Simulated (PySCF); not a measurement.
# doublet C2H4Si+ at 6 levels

Wanted: a comparison of 6 runs (UHF/3-21G, U-revPBE/6-311+G**, UBLYP/6-311+G**, UCAM-B3LYP/6-311+G**, UM06-L/6-311+G**, UPBE/6-311+G**) of doublet C2H4Si+. Input form: a Python script.

Program for the calculation: PySCF 2.14.0.

4 further runs of the same task are left out: 1 that didn't finish, 3 set aside as unsound or not needed. Runs told in other sessions of the task aren't counted.

### Step 1. The structure to begin with

The species is C2H4Si+ (7 atoms), meant as a doublet with charge +1. As SMILES of the parent species, `C#C[SiH3]`. Geometry: relaxed at PBE0-D4/def2-TZVP. That shape belongs to the parent species and isn't relaxed for this state.

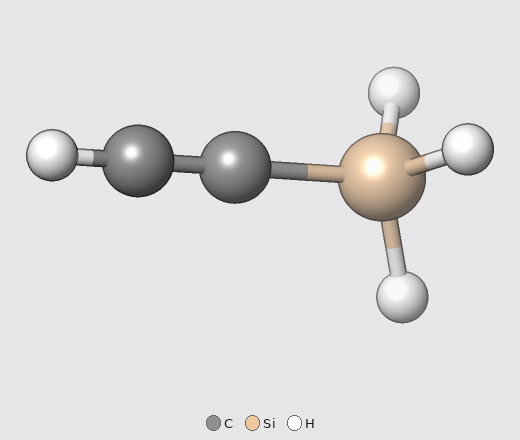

Viewed from a chosen angle; carbon grey, silicon light orange, hydrogen white.

### Step 2. The energy at UHF/3-21G (run 1)

The input, start.xyz:

```xyz
7
C2H4Si
C     -0.580700    -1.871400     0.172200
C     -0.218500    -0.726500     0.062400
Si     0.329800     1.004300    -0.103800
H     -0.901000    -2.883500     0.269300
H     -0.094500     1.528300    -1.425000
H     -0.281700     1.818100     0.974900
H      1.807900     1.062900     0.004400
```

The input, input.py:

```python
from pyscf import gto

mol = gto.M(
    atom='start.xyz',
    max_memory=1860,
    spin=1,
    verbose=4,
    charge=1,
    basis='3-21g',
)

calc0 = mol.UHF()
calc0.conv_tol = 1e-10
calc0.kernel()
if not calc0.converged:
    calc0 = calc0.newton().run(calc0.mo_coeff, calc0.mo_occ)

e_final = calc0.e_tot
print('E(%s) = %.9f' % ('HF', e_final))
```

On the command line:

```bash
$ OMP_NUM_THREADS=1 python input.py
```

What it wrote:

```text
PySCF version 2.14.0

[... 41 lines left out ...]
WARN: beta  nocc = 14  HOMO -0.297334284253835 >= LUMO -0.29733067422425
[... 70 lines left out ...]
converged SCF energy = -364.606373624284  <S^2> = 0.754735  2S+1 = 2.0047294
E(HF) = -364.606373624
```

It took 0.74 s on 1 thread of Arm Neoverse V2, shared host; peak memory 0.12 GiB.

### Step 3. The energy at U-revPBE/6-311+G(d,p) (run 2)

The input, input.py:

```python
from pyscf import gto, dft

mol = gto.Mole()
mol.atom = [
    ('C', (-0.580700, -1.871400, 0.172200)),
    ('C', (-0.218500, -0.726500, 0.062400)),
    ('Si', (0.329800, 1.004300, -0.103800)),
    ('H', (-0.901000, -2.883500, 0.269300)),
    ('H', (-0.094500, 1.528300, -1.425000)),
    ('H', (-0.281700, 1.818100, 0.974900)),
    ('H', (1.807900, 1.062900, 0.004400)),
]
mol.spin = 1
mol.verbose = 4
mol.charge = 1
mol.max_memory = 1860
mol.basis = '6-311+g**'
mol.build()

mf = dft.UKS(mol, xc='revpbe')
mf.conv_tol = 1e-10
mf.grids.level = 5
mf.kernel()
if not mf.converged:
    mf = mf.newton().run(mf.mo_coeff, mf.mo_occ)

energy = mf.e_tot
print('E(%s) = %.9f' % ('REVPBE', energy))
```

On the command line:

```bash
$ OMP_NUM_THREADS=1 python input.py
```

What it wrote:

```text
PySCF version 2.14.0

[... 57 lines left out ...]
WARN: beta  nocc = 14  HOMO -0.332194919927125 >= LUMO -0.332186981106155
[... 1 line left out ...]
WARN: HOMO -0.332186981106166 >= LUMO -0.332186981106155
[... 8 lines left out ...]
WARN: beta  nocc = 14  HOMO -0.508279246489628 >= LUMO -0.507463595626254
[... 1 line left out ...]
WARN: HOMO -0.508279246489628 >= LUMO -0.507463595626254
[... 74 lines left out ...]
converged SCF energy = -367.599021179437  <S^2> = 0.75304038  2S+1 = 2.0030381
E(REVPBE) = -367.599021179
```

Wall time 44 s (1 thread of Arm Neoverse V2, shared host); peak memory 0.51 GiB.

Run 3 isn't shown in full; the table further down has it.

### Step 4. A single-point energy at UCAM-B3LYP/6-311+G(d,p) (run 4)

The input, job.py:

```python
from pyscf import gto, dft

mol = gto.M(
    atom='''
C     -0.580700    -1.871400     0.172200
C     -0.218500    -0.726500     0.062400
Si     0.329800     1.004300    -0.103800
H     -0.901000    -2.883500     0.269300
H     -0.094500     1.528300    -1.425000
H     -0.281700     1.818100     0.974900
H      1.807900     1.062900     0.004400
''',
    spin=1,
    max_memory=1860,
    basis='6-311+g**',
    verbose=3,
    charge=1,
)

myscf = dft.UKS(mol, xc='cam-b3lyp')
myscf.grids.level = 5
myscf.conv_tol = 1e-10
myscf.kernel()
if not myscf.converged:
    myscf = myscf.newton().run(myscf.mo_coeff, myscf.mo_occ)

energy = myscf.e_tot
print('E(%s) = %.9f' % ('CAM-B3LYP', energy))
```

On the command line:

```bash
$ OMP_NUM_THREADS=1 python job.py
```

What it wrote:

```text
WARN: HOMO -0.33377218505791 >= LUMO -0.33377218505792

converged SCF energy = -367.628242386374  <S^2> = 0.75566824  2S+1 = 2.0056602
E(CAM-B3LYP) = -367.628242386
```

It took 68 s on 1 thread of Arm Neoverse V2, shared host; peak memory 0.51 GiB.

Run 5 isn't shown in full; the table further down has it.

### Step 5. A single-point energy at UPBE/6-311+G(d,p) (run 6)

The input, job.py:

```python
from pyscf import gto, dft

mol = gto.M(
    atom='''
C   -0.580700  -1.871400   0.172200
C   -0.218500  -0.726500   0.062400
Si   0.329800   1.004300  -0.103800
H   -0.901000  -2.883500   0.269300
H   -0.094500   1.528300  -1.425000
H   -0.281700   1.818100   0.974900
H    1.807900   1.062900   0.004400
''',
    verbose=4,
    spin=1,
    basis='6-311+g**',
    max_memory=1860,
    charge=1,
)

mf = dft.UKS(mol, xc='pbe')
mf.conv_tol = 1e-10
mf.grids.level = 5
mf.kernel()
if not mf.converged:
    mf = mf.newton().run(mf.mo_coeff, mf.mo_occ)

e_final = mf.e_tot
print('E(%s) = %.9f' % ('PBE', e_final))
```

On the command line:

```bash
$ OMP_NUM_THREADS=1 python job.py
```

What it wrote:

```text
PySCF version 2.14.0

[... 58 lines left out ...]
WARN: beta  nocc = 14  HOMO -0.33312794249351 >= LUMO -0.333119321379414
[... 1 line left out ...]
WARN: HOMO -0.333119321379428 >= LUMO -0.333119321379414
[... 74 lines left out ...]
converged SCF energy = -367.41668369311  <S^2> = 0.75292658  2S+1 = 2.0029244
E(PBE) = -367.416683693
```

It took 40 s on 1 thread of Arm Neoverse V2, shared host; peak memory 0.51 GiB.

### Step 6. All runs side by side

```
run                 level  integration grid  energy (Eh)  HOMO energy (eV)  LUMO energy (eV)   ⟨S²⟩  wall time
  1             UHF/3-21G                 –  -364.606374            -17.93             -8.56  0.755     0.74 s
  2    U-revPBE/6-311+G**                 5  -367.599021            -13.73            -13.60  0.753       44 s
  3       UBLYP/6-311+G**                 5  -367.651810            -13.63            -13.55  0.753       40 s
  4  UCAM-B3LYP/6-311+G**                 5  -367.628242            -16.33            -11.85  0.756       68 s
  5      UM06-L/6-311+G**                 5  -367.669463            -14.01            -13.48  0.755    2.4 min
  6        UPBE/6-311+G**                 5  -367.416684            -13.75            -13.66  0.753       40 s
```

### Step 7. Results

| quantity | value |
| --- | --- |
| run 6: total energy | -367.41668 Eh |
| run 6: HOMO energy (highest over α and β) | -13.75 eV |
| run 6: LUMO energy (lowest over α and β) | -13.66 eV |
| run 6: ⟨S²⟩ | 0.753 |

Totals of different functionals can't be ranked against each other. All runs together took 5.6 min, the longest 2.4 min.
